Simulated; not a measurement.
# C2H4SeSi: rigid scan of one bond length in Python

How does the energy of C2H4SeSi change as one bond is stretched? Aim: a rigid scan of one bond length, for C2H4SeSi, run from a script. SMILES: C=C1[SiH2][Se]1.

All numbers are computed with an electronic-structure code, driven from Python. Level of theory: CAM-B3LYP/def2-SVP.

## (1) Starting point

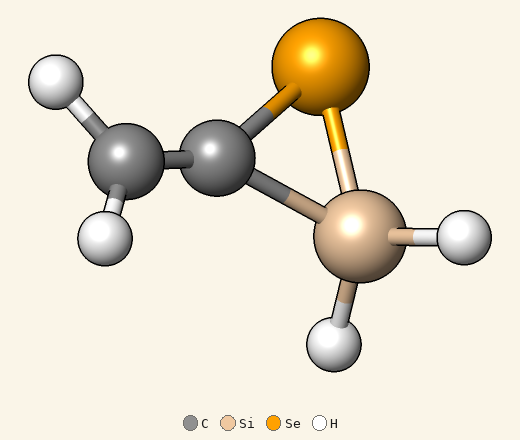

The structure that the script starts from, seen from a chosen angle (carbon grey, silicon light orange, selenium orange, hydrogen white).

The script holds or builds the structure itself.

## (2) Script

Input file c2h4sesi.py:

```python
# -*- coding: utf-8 -*-
"""Stretching a bond of C2H4SeSi, the rest held rigid."""

import dft
import numpy as np

geometry_ang = [
    ("C", [-0.5344, 1.466, -0.154]),
    ("C", [-0.2161, 0.2457, -0.3517]),
    ("Si", [0.5384, -1.3379, 0.3425]),
    ("Se", [-0.003, -1.3489, -1.5874]),
    ("H", [-1.0439, 2.0564, -0.9932]),
    ("H", [-0.4223, 2.0037, 0.7933]),
    ("H", [2.0462, -1.1787, 0.559]),
    ("H", [-0.2729, -1.9633, 1.3357]),
]
system = dft.Crystal.molecule()
for symbol, xyz in geometry_ang:
    system = system.atom(symbol, xyz)

symbols = [site.symbol for site in system.cartesian_sites]
start = np.array([site.position_ang for site in system.cartesian_sites])
axis = (start[5] - start[0]) / np.linalg.norm(start[5] - start[0])
moving = [5]
lengths, energies = [0.93, 1.01, 1.1, 1.2, 1.37, 1.64, 1.97, 2.41], []
for length in lengths:
    xyz = start.copy()
    xyz[moving] += (length - np.linalg.norm(start[5] - start[0])) * axis
    point = dft.Crystal.molecule()
    for symbol, place in zip(symbols, xyz):
        point = point.atom(symbol, place.tolist())
    calculation = (
        point.calculation()
        .basis(gaussian="def2-SVP")
        .functional("CAM-B3LYP")
        .spin("collinear")
    )
    rep = calculation.run(threads=1, backend="cpu").report
    energies.append(rep["free_energy_ev"])
    print(f"r = {length:6.3f} A  E = {energies[-1]:.5f} eV  <S^2> = {abs(rep['mean_field']['state']['spin_squared']):.3f}")

print("energy above the lowest point (eV):", [round(e - min(energies), 3) for e in energies])
```

## (3) What the engine is handed

The engine receives this input (first run):

```yaml
crystal:
  periodic: [false, false, false]
  atoms:
    - { symbol: C, position_ang: [-0.5344, 1.466, -0.154] }
    - { symbol: C, position_ang: [-0.2161, 0.2457, -0.3517] }
    - { symbol: Si, position_ang: [0.5384, -1.3379, 0.3425] }
    - { symbol: Se, position_ang: [-0.003, -1.3489, -1.5874] }
    - { symbol: H, position_ang: [-1.0439, 2.0564, -0.9932] }
    - { symbol: H, position_ang: [-0.43919336847915996, 1.9226690969558935, 0.6505427479009078] }
    - { symbol: H, position_ang: [2.0462, -1.1787, 0.559] }
    - { symbol: H, position_ang: [-0.2729, -1.9633, 1.3357] }
basis:
  gaussian:
    orbitals: def2-SVP
hamiltonian:
  xc: cam_b3lyp
magnetization:
  spin_polarized: true
```

## (4) The run

On the command line:

```console
$ python c2h4sesi.py
```

The program printed:

```text
r =  0.930 A  E = -75353.37883 eV  <S^2> = 0.000
r =  1.010 A  E = -75353.88572 eV  <S^2> = 0.000
r =  1.100 A  E = -75354.02899 eV  <S^2> = 0.000
r =  1.200 A  E = -75353.86769 eV  <S^2> = 0.000
r =  1.370 A  E = -75353.21195 eV  <S^2> = 0.000
r =  1.640 A  E = -75351.90282 eV  <S^2> = 0.000
r =  1.970 A  E = -75350.48663 eV  <S^2> = 0.180
r =  2.410 A  E = -75349.65963 eV  <S^2> = 0.777
energy above the lowest point (eV): [0.65, 0.143, 0.0, 0.161, 0.817, 2.126, 3.542, 4.369]
```

Run time: 82 s. Hardware: 1 thread of Arm Neoverse V1, shared host; peak memory 0.46 GiB.

## (5) What changed from run to run

The engine's inputs for some of the other runs:

Run 2, against run 1:

```diff
@@ -9 +9 @@
-    - { symbol: H, position_ang: [-0.43919336847915996, 1.9226690969558935, 0.6505427479009078] }
+    - { symbol: H, position_ang: [-0.43100355071392643, 1.9619524601348952, 0.7197507262149644] }
```

Run 3, against run 1:

```diff
@@ -9 +9 @@
-    - { symbol: H, position_ang: [-0.43919336847915996, 1.9226690969558935, 0.6505427479009078] }
+    - { symbol: H, position_ang: [-0.42179000572803865, 2.006146243711272, 0.7976097018182782] }
```

Run 7, against run 1:

```diff
@@ -9 +9 @@
-    - { symbol: H, position_ang: [-0.43919336847915996, 1.9226690969558935, 0.6505427479009078] }
+    - { symbol: H, position_ang: [-0.33272573753112383, 2.4333528182829145, 1.5502464659836432] }
```

## (6) What each run gave

One row for each of the 8 runs:

```
run  distance (Å)  energy from run 3 (eV)  <S²>  SCF cycles  CPU time (s)
  1          0.93                  0.6502  0.00          18           7.3
  2          1.01                  0.1433  0.00          18           7.4
  3          1.10                  0.0000  0.00          18           7.4
  4          1.20                  0.1613  0.00          18           7.3
  5          1.37                  0.8170  0.00          18           7.4
  6          1.64                  2.1262  0.00          18           7.6
  7          1.97                  3.5424  0.18          31            18
  8          2.41                  4.3694  0.78          55            19
```

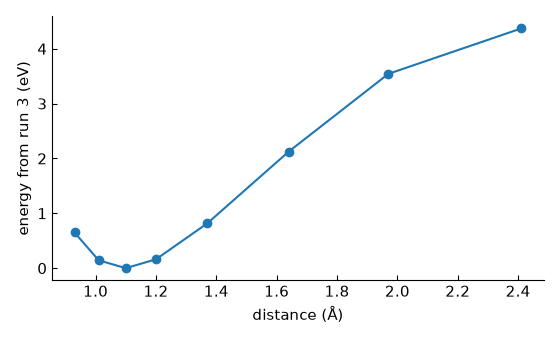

Energy against distance; lines join the points.

## (7) Summary of results

| quantity | value |
| --- | --- |
| runs compared | 8 |
| range of energy | 4.369 eV |
| lowest point, distance (Å) | 1.10 |

The curve has its lowest point inside the range, at 1.10. The ends stand 0.65 and 4.37 eV above it. The distance scanned is the script's pair 0, 5. <S²> moves from 0.00 to 0.78: along the scan the mean field breaks spin symmetry. Reading the output:
- The rest of the molecule is held rigid at a force-field or estimated start geometry, and the basis set is modest; single-reference methods fail as a bond breaks.
